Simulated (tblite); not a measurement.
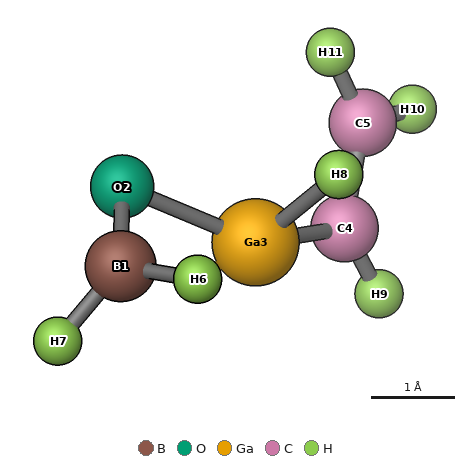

Figure 1. The structure as given in the input (ball-and-stick view, seen at a tilt; atoms are numbered from 1 in the order of the input). Sticks mark near contacts. Bond lengths as drawn: B–H 1.19 to 1.20 Å, B–O 1.45 Å, C–C 1.36 Å, C–Ga 1.93 Å, C–H 1.05 to 1.09 Å, Ga–H 1.68 Å and Ga–O 1.95 Å.

Geometry relaxation of C$_{2}$H$_{6}$BGaO

- system: C$_{2}$H$_{6}$BGaO
- method: GFN2-xTB geometry optimisation, gas phase (tblite 0.8.0)

**Input**
```
{"job": {"xc": "GFN2-xTB", "basis": "xTB", "kind": "relax"}, "charge": 0, "multiplicity": 1}
B      2.709700     0.481000     0.560500
O      1.916500    -0.675000     0.204200
Ga     0.270000     0.308200    -0.120800
C     -1.513900     0.107500    -0.831800
C     -2.168300    -1.019600    -0.438600
H      2.387400     1.237600     1.434900
H      3.456800     0.907200    -0.261000
H     -0.130500     0.362800     1.505900
H     -2.001100     0.785500    -1.473000
H     -3.178400    -1.191700    -0.806500
H     -1.742600    -1.753900     0.200400
```

The first line tells a small driver script what to run in tblite; the rest is the geometry in Å.

Machine: 1 CPU thread, shared host.

Launched with:
```bash
OMP_NUM_THREADS=1 python <driver script> task.json out
```

**Log**
```
step      E/eV     max force
  0    -374.89530    3.169
  1    -375.23614    2.241
  2    -375.44479    2.357
  3    -375.58007    1.250
  4    -375.72152    1.473
  5    -375.81821    1.326
  6    -375.98863    1.246
  7    -376.04499    0.809
  8    -376.09480    0.590
  9    -376.12922    0.636
 10    -376.17887    0.682
 11    -376.21578    0.672
 12    -376.24795    0.557
 13    -376.29102    0.535
 14    -376.33459    0.606
 15    -376.38592    0.751
 16    -376.43927    0.601
 17    -376.47309    0.501
 18    -376.50311    0.429
 19    -376.53894    0.523
 20    -376.56713    0.601
 21    -376.58257    0.401
 22    -376.59865    0.319
 23    -376.61089    0.299
 24    -376.62212    0.250
 25    -376.63436    0.235
 26    -376.64219    0.230
 27    -376.64784    0.240
 28    -376.65398    0.217
 29    -376.66225    0.231
 30    -376.67066    0.225
 31    -376.67835    0.204
 32    -376.68582    0.249
 33    -376.69425    0.302
 34    -376.70399    0.311
 35    -376.71402    0.419
 36    -376.72427    0.294
 37    -376.73293    0.297
 38    -376.74474    0.280
 39    -376.75975    0.356
 40    -376.77978    0.454
 41    -376.80639    0.469
 42    -376.83222    0.547
 43    -376.79873    1.201
 44    -376.85701    0.286
 45    -376.86528    0.190
 46    -376.87496    0.204
 47    -376.87730    0.242
 48    -376.87974    0.217
 49    -376.88406    0.145
 50    -376.88568    0.143
 51    -376.88735    0.163
 52    -376.88896    0.115
 53    -376.89034    0.115
 54    -376.89146    0.091
 55    -376.89267    0.107
 56    -376.89450    0.143
 57    -376.89738    0.170
 58    -376.90126    0.186
 59    -376.90480    0.168
 60    -376.90756    0.156
 61    -376.91042    0.149
 62    -376.91302    0.214
 63    -376.91518    0.111
 64    -376.91671    0.073
 65    -376.91760    0.102
 66    -376.91902    0.104
 67    -376.92094    0.125
 68    -376.92319    0.128
 69    -376.92474    0.122
 70    -376.92622    0.150
 71    -376.92793    0.114
 72    -376.93018    0.111
 73    -376.93207    0.148
 74    -376.93370    0.113
 75    -376.93507    0.106
 76    -376.93683    0.126
 77    -376.93948    0.113
 78    -376.94300    0.179
 79    -376.94650    0.167
 80    -376.94956    0.144
 81    -376.95211    0.167
 82    -376.95325    0.294
 83    -376.95648    0.135
 84    -376.95888    0.086
 85    -376.96190    0.081
 86    -376.96283    0.103
 87    -376.96387    0.134
 88    -376.96540    0.102
 89    -376.96728    0.125
 90    -376.96952    0.147
 91    -376.97089    0.112
 92    -376.97231    0.206
 93    -376.97398    0.150
 94    -376.97603    0.101
 95    -376.97852    0.122
 96    -376.98042    0.090
 97    -376.98169    0.145
 98    -376.98298    0.096
 99    -376.98357    0.047
100    -376.98385    0.063
101    -376.98410    0.045
102    -376.98444    0.038
103    -376.98481    0.052
104    -376.98555    0.078
105    -376.98688    0.118
106    -376.98898    0.154
107    -376.99139    0.208
108    -376.99096    0.355
109    -376.99638    0.127
110    -376.99869    0.099
111    -377.00008    0.260
112    -377.00254    0.093
113    -377.00324    0.041
114    -377.00357    0.058
115    -377.00372    0.035
116    -377.00382    0.013
117    -377.00385    0.012
118    -377.00387    0.007
119    -377.00387    0.005
120    -377.00388    0.005
121    -377.00388    0.005
122    -377.00388    0.004
123    -377.00389    0.004
124    -377.00389    0.005
125    -377.00390    0.009
126    -377.00390    0.008
127    -377.00391    0.007
128    -377.00392    0.011
129    -377.00394    0.016
130    -377.00396    0.022
131    -377.00399    0.021
132    -377.00403    0.014
133    -377.00407    0.012
134    -377.00410    0.015
135    -377.00412    0.019
136    -377.00414    0.012
137    -377.00415    0.005
138    -377.00415    0.002
```

**Trajectory as extended XYZ (Å, eV, eV/Å), 10 of the 12 frames kept, from step=0 to step=138**
```
11
Properties=species:S:1:pos:R:3:forces:R:3 step=0 energy=-374.89530
B     2.7097    0.4810    0.5605   -1.3740  -1.2850  -1.2150
O     1.9165   -0.6750    0.2042    0.5250   3.1250   0.0650
Ga    0.2700    0.3082   -0.1208    1.3650  -1.1720   2.4900
C    -1.5139    0.1075   -0.8318   -1.1850  -2.3230  -0.2190
C    -2.1683   -1.0196   -0.4386    0.2140   1.9160  -1.1370
H     2.3874    1.2376    1.4349    0.1830  -0.5210   0.0380
H     3.4568    0.9072   -0.2610    0.2390  -0.3670   0.3110
H    -0.1305    0.3628    1.5059    0.2160   0.3540  -0.1990
H    -2.0011    0.7855   -1.4730   -0.6290   0.6020  -0.7270
H    -3.1784   -1.1917   -0.8065    0.1040  -0.0010   0.2860
H    -1.7426   -1.7539    0.2004    0.3420  -0.3280   0.3080
11
Properties=species:S:1:pos:R:3:forces:R:3 step=12 energy=-376.24795
B     2.7468    0.5549    0.4361   -0.1780   0.3070  -0.2990
O     1.7910   -0.1956   -0.1279    0.2850   0.1810   0.1600
Ga    0.0862    0.0290    0.2952   -0.1590   0.4970   0.1940
C    -1.5208   -0.0084   -0.9191    0.2530  -0.0620  -0.0080
C    -2.2511   -1.0471   -0.5129   -0.0980   0.1680  -0.0600
H     2.5622    1.1313    1.4562    0.0850  -0.1640   0.1660
H     3.7011    0.8103   -0.1933    0.2530  -0.2100  -0.0590
H    -0.1475    0.5223    1.8245    0.0460  -0.2180  -0.2650
H    -1.8972    0.7254   -1.6360   -0.0400  -0.2110   0.2770
H    -3.2830   -1.1973   -0.7916   -0.0330  -0.2230  -0.2040
H    -1.7822   -1.7753    0.1430   -0.4140  -0.0650   0.0980
11
Properties=species:S:1:pos:R:3:forces:R:3 step=25 energy=-376.63436
B     2.8735    0.6945    0.3804   -0.0520   0.0660  -0.0360
O     1.7167    0.4211   -0.2280   -0.1030  -0.0290   0.1290
Ga    0.0447    0.2503    0.3977   -0.1030   0.0060  -0.1350
C    -1.5416   -0.1435   -0.7898   -0.1840   0.0160  -0.0680
C    -2.3893   -1.1369   -0.5407   -0.1220  -0.1170   0.0960
H     2.8791    1.0536    1.5100    0.1530  -0.0050   0.0020
H     3.8750    0.5828   -0.2310   -0.0160  -0.0060  -0.0280
H    -0.1213    0.4365    1.9490    0.0460  -0.0510   0.1580
H    -1.8017    0.5255   -1.6091    0.1850  -0.0180  -0.0830
H    -3.2855   -1.2944   -1.1407    0.2030   0.0060   0.1190
H    -2.2442   -1.8400    0.2763   -0.0070   0.1320  -0.1540
11
Properties=species:S:1:pos:R:3:forces:R:3 step=50 energy=-376.88568
B     2.8395    0.7875    0.3018    0.0910   0.0500  -0.0480
O     1.5174    0.6282    0.3476    0.0860  -0.0120   0.0260
Ga   -0.1433    0.2412    0.6817   -0.0530  -0.0260   0.0180
C    -1.4164   -0.1142   -0.8333    0.0320  -0.1280   0.0540
C    -2.3462   -1.0186   -0.5552   -0.0710   0.0360  -0.0050
H     3.4336    1.1846    1.2405   -0.0150   0.0360   0.0180
H     3.4286    0.5316   -0.6920   -0.0700  -0.0130   0.0240
H    -0.5158   -0.1493    2.1642    0.0290   0.0020  -0.0210
H    -1.2785    0.2539   -1.8465    0.0030   0.0070   0.0100
H    -3.0383   -1.4025   -1.2928   -0.0310   0.0120   0.0080
H    -2.4750   -1.3926    0.4581    0.0000   0.0370  -0.0830
11
Properties=species:S:1:pos:R:3:forces:R:3 step=62 energy=-376.91302
B     2.8500    0.8485    0.3125    0.0320   0.0260  -0.0200
O     1.5584    0.6413    0.5557   -0.1480  -0.0670   0.0090
Ga   -0.1033    0.1194    0.7045    0.0970   0.0060   0.1120
C    -1.3541   -0.2195   -0.8360   -0.0470  -0.0560  -0.0460
C    -2.4071   -0.9835   -0.5904   -0.1660  -0.0730   0.1140
H     3.5399    1.3427    1.1281   -0.0200   0.0710   0.0890
H     3.3114    0.5337   -0.7223    0.0640  -0.0460  -0.1130
H    -0.4846   -0.2347    2.1898    0.0210  -0.0020  -0.0440
H    -1.1598    0.1245   -1.8455    0.0910   0.0770  -0.0980
H    -3.1334   -1.2835   -1.3350    0.0720   0.0570  -0.0600
H    -2.6120   -1.3393    0.4127    0.0050   0.0070   0.0570
11
Properties=species:S:1:pos:R:3:forces:R:3 step=75 energy=-376.93507
B     2.8561    0.8808    0.2887   -0.0530  -0.0580  -0.0070
O     1.5779    0.5451    0.4805    0.0870   0.0300   0.0230
Ga   -0.0557   -0.0003    0.7380   -0.0770  -0.0100  -0.0120
C    -1.3232   -0.3070   -0.8071   -0.0170  -0.0220   0.0000
C    -2.4600   -0.9554   -0.5920    0.0310   0.0690   0.0060
H     3.4407    1.5094    1.1035   -0.0780  -0.0080  -0.0710
H     3.3994    0.5302   -0.7016    0.0280   0.0300   0.0570
H    -0.4550   -0.2424    2.2412    0.0610  -0.0370  -0.0180
H    -1.0702    0.0500   -1.8045    0.0000   0.0040   0.0130
H    -3.1946   -1.1338   -1.3677    0.0550  -0.0410   0.0240
H    -2.7100   -1.3271    0.3951   -0.0360   0.0430  -0.0140
11
Properties=species:S:1:pos:R:3:forces:R:3 step=87 energy=-376.96387
B     2.8195    0.9227    0.2595   -0.0050   0.0070   0.0680
O     1.6081    0.4092    0.4733   -0.0390   0.0660  -0.0320
Ga   -0.0137   -0.1584    0.7893    0.0390   0.0170   0.0280
C    -1.2982   -0.3670   -0.7543   -0.0430  -0.1000   0.0210
C    -2.5238   -0.8541   -0.6069    0.0910   0.0980  -0.0070
H     3.2245    1.7941    0.9519   -0.0500  -0.0380  -0.0710
H     3.4928    0.5078   -0.6181   -0.0200  -0.0350   0.0250
H    -0.2678   -0.4644    2.3074   -0.0020  -0.0260  -0.0190
H    -0.9184   -0.1329   -1.7485   -0.0040   0.0210  -0.0220
H    -3.1880   -1.0123   -1.4473   -0.0060   0.0080   0.0320
H    -2.9295   -1.0950    0.3678    0.0390  -0.0170  -0.0240
11
Properties=species:S:1:pos:R:3:forces:R:3 step=112 energy=-377.00254
B     2.7916    0.9495    0.2603   -0.0110   0.0060   0.0410
O     1.5883    0.4263    0.4789   -0.0090  -0.0170  -0.0190
Ga    0.0193   -0.2651    0.7675    0.0350   0.0020   0.0260
C    -1.2827   -0.3647   -0.7632    0.0520   0.0500   0.0160
C    -2.5200   -0.8012   -0.5888   -0.0640  -0.0670  -0.0020
H     2.9755    2.0994    0.4530   -0.0120   0.0150  -0.0080
H     3.6743    0.2654   -0.1207   -0.0060  -0.0250  -0.0120
H    -0.1807   -0.7313    2.2500    0.0050   0.0160  -0.0260
H    -0.9554   -0.0332   -1.7461    0.0540   0.0240  -0.0550
H    -3.2376   -0.8612   -1.3968   -0.0130   0.0090   0.0200
H    -2.8673   -1.1343    0.3799   -0.0300  -0.0120   0.0200
11
Properties=species:S:1:pos:R:3:forces:R:3 step=125 energy=-377.00390
B     2.8012    0.9429    0.2695    0.0020   0.0010   0.0010
O     1.5901    0.4285    0.4624   -0.0040  -0.0010   0.0020
Ga    0.0169   -0.2467    0.7510    0.0020   0.0020  -0.0030
C    -1.2969   -0.3368   -0.7708    0.0080   0.0010   0.0030
C    -2.5162   -0.8215   -0.5855   -0.0080  -0.0020   0.0010
H     2.9813    2.0983    0.4321   -0.0030  -0.0010  -0.0020
H     3.6895    0.2426   -0.0681    0.0010  -0.0020  -0.0030
H    -0.1846   -0.7141    2.2296    0.0000   0.0010   0.0020
H    -0.9879    0.0231   -1.7518    0.0020   0.0040   0.0030
H    -3.2507   -0.8837   -1.3777    0.0020  -0.0010  -0.0030
H    -2.8373   -1.1830    0.3834   -0.0010  -0.0010  -0.0010
11
Properties=species:S:1:pos:R:3:forces:R:3 step=138 energy=-377.00415
B     2.7940    0.9367    0.2580    0.0010   0.0010   0.0000
O     1.5848    0.4272    0.4736    0.0020   0.0010  -0.0010
Ga    0.0114   -0.2414    0.7760    0.0000  -0.0010   0.0010
C    -1.2944   -0.3281   -0.7526   -0.0020   0.0000   0.0000
C    -2.5122   -0.8266   -0.5950    0.0020   0.0000   0.0000
H     2.9782    2.0937    0.4038   -0.0010  -0.0010   0.0000
H     3.6764    0.2308   -0.0842   -0.0020  -0.0010   0.0000
H    -0.1802   -0.7027    2.2575    0.0000   0.0000   0.0000
H    -0.9735    0.0488   -1.7236    0.0010   0.0010  -0.0020
H    -3.2315   -0.8835   -1.4015    0.0010   0.0010  -0.0010
H    -2.8475   -1.2053    0.3620   -0.0010   0.0000   0.0020
```

**Results in brief**

```tsv
quantity	value
outcome	converged
total energy	−377.0042 eV
wall time	1.4 s
peak memory	0.18 GiB
```

Hardware used: one thread of Intel Xeon at 2.5 GHz. The machine was shared with other jobs.
